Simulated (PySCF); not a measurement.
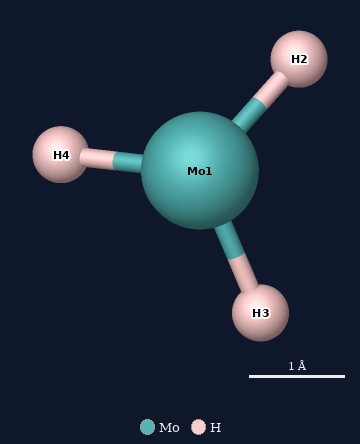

Fig. 1: The structure as given in the input (ball-and-stick view, seen on its broad side; atoms are numbered from 1 in the order of the input). Sticks mark near contacts.

## Frequency calculation, with input and output: MoH₃

The run: frequency calculation of MoH₃, multiplicity 2. Method and program: UKS-based PBE0, Mo def2-TZVP with ECP28, H def2-TZVP; non-relativistic Hamiltonian with a scalar-relativistic core potential; density fitting (PySCF 2.14.0).

**The input**
```python
from pyscf import gto, scf, dft
mol = gto.M(atom='''
Mo     0.000001    -0.013301    -0.013593
H      0.000031    -0.686749     1.533601
H      1.353923     0.989493    -0.106554
H     -1.354014     0.989369    -0.106556''',
    basis={'Mo': 'def2-TZVP', 'H': 'def2-TZVP'},
    ecp={'Mo': 'def2-TZVP'},
    charge=0, spin=1)
mf = dft.UKS(mol, xc='PBE0')
mf.grids.atom_grid = (75, 302)
aux = {'Mo': 'def2-universal-JKFIT', 'H': 'def2-universal-JKFIT'}
mf = mf.density_fit(auxbasis=aux)
mf.conv_tol = 1e-09
mf.diis_space = 10
mf.max_cycle = 60
mf.verbose = 4
mf.kernel()
```

The script is an equivalent of the set-up of the self-consistent field. The run itself was carried out by a driver, which started from the orbitals of the step before it where there was one and computed the further properties.

Command:
```bash
OMP_NUM_THREADS=2 python axn.py task.json out
```

**What the program printed**
```
init E= -69.8489868694399
  alpha nocc = 9  HOMO = -0.242073919647192  LUMO = -0.0680131705799384
  beta  nocc = 8  HOMO = -0.220643574870492  LUMO = -0.0680383505038209
  HOMO = -0.22064357487  LUMO = -0.0680383505038  gap/eV = 4.15260
cycle= 1 E= -69.8489868665736  delta_E= 2.87e-09  |g|= 0.000113  |ddm|= 0.000369
  alpha nocc = 9  HOMO = -0.242070685423569  LUMO = -0.0680109292379551
  beta  nocc = 8  HOMO = -0.220642829380897  LUMO = -0.0680390841728873
  HOMO = -0.220642829381  LUMO = -0.0680390841729  gap/eV = 4.15256
cycle= 2 E= -69.8489868715103  delta_E= -4.94e-09  |g|= 0.000117  |ddm|= 0.000217
  alpha nocc = 9  HOMO = -0.242070841416005  LUMO = -0.068011373611149
  beta  nocc = 8  HOMO = -0.220643490119245  LUMO = -0.0680399807854532
  HOMO = -0.220643490119  LUMO = -0.0680399807855  gap/eV = 4.15255
cycle= 3 E= -69.8489868787439  delta_E= -7.23e-09  |g|= 1.28e-05  |ddm|= 9.14e-05
  alpha nocc = 9  HOMO = -0.242069015623019  LUMO = -0.0680104486255461
  beta  nocc = 8  HOMO = -0.220642721516688  LUMO = -0.068039335308098
  HOMO = -0.220642721517  LUMO = -0.0680393353081  gap/eV = 4.15255
cycle= 4 E= -69.8489868794638  delta_E= -7.2e-10  |g|= 5.61e-06  |ddm|= 4.97e-05
  alpha nocc = 9  HOMO = -0.242070535895951  LUMO = -0.0680116964656922
  beta  nocc = 8  HOMO = -0.220644059787324  LUMO = -0.0680408434020902
  HOMO = -0.220644059787  LUMO = -0.0680408434021  gap/eV = 4.15255
cycle= 5 E= -69.8489868796022  delta_E= -1.38e-10  |g|= 5.19e-06  |ddm|= 1.99e-05
  alpha nocc = 9  HOMO = -0.242069519378966  LUMO = -0.0680106721751493
  beta  nocc = 8  HOMO = -0.220643079094816  LUMO = -0.0680398595731447
  HOMO = -0.220643079095  LUMO = -0.0680398595731  gap/eV = 4.15255
cycle= 6 E= -69.8489868796566  delta_E= -5.44e-11  |g|= 2.85e-06  |ddm|= 8.83e-06
  alpha nocc = 9  HOMO = -0.242070135459764  LUMO = -0.0680111790140588
  beta  nocc = 8  HOMO = -0.220643553539871  LUMO = -0.0680403286863712
  HOMO = -0.22064355354  LUMO = -0.0680403286864  gap/eV = 4.15255
Extra cycle  E= -69.8489868797156  delta_E= -5.91e-11  |g|= 2.97e-06  |ddm|= 1.14e-05
converged SCF energy = -69.8489868797156  <S^2> = 1.7565634  2S+1 = 2.8330643
```

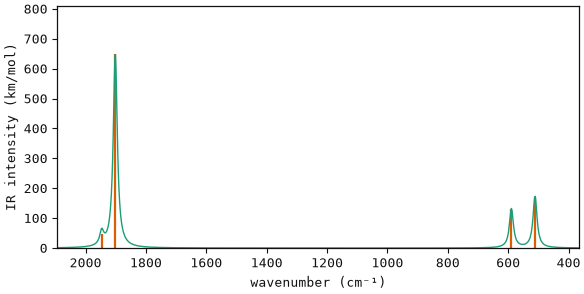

Fig. 2: Harmonic infrared spectrum, unscaled: sticks (degenerate modes added up, dark ones marked on the axis) with a Lorentzian envelope of 16 cm⁻¹ full width, scaled to the tallest stick. 6 modes from 511 to 1947 cm⁻¹, none imaginary. The strongest line is at 1902 cm⁻¹ (647 km/mol). All modes, in cm⁻¹ (km/mol): 511 (172), 589 (65), 589 (65), 1902 (324), 1902 (324), 1947 (46).

**Results in brief**

```json
{"quantity": "outcome", "value": "converged"}
{"quantity": "total energy", "value": "−69.848987 hartree"}
{"quantity": "⟨S²⟩", "value": "1.757"}
{"quantity": "zero-point energy", "value": "0.016950 hartree"}
{"quantity": "dipole moment", "value": "2.55 D"}
{"quantity": "wavenumbers, lowest and highest", "value": "511 and 1947 cm⁻¹"}
{"quantity": "hardware", "value": "2 threads of Arm Neoverse V1, 24 GiB of memory available, shared host"}
{"quantity": "wall time", "value": "76 s (CPU time 2.2 min)"}
{"quantity": "peak memory", "value": "0.79 GiB"}
```

**Notes**

Checks after the run noted: spin contamination. ⟨S²⟩ is 1.76 against 0.75 for a pure state: the solution is spin-contaminated.
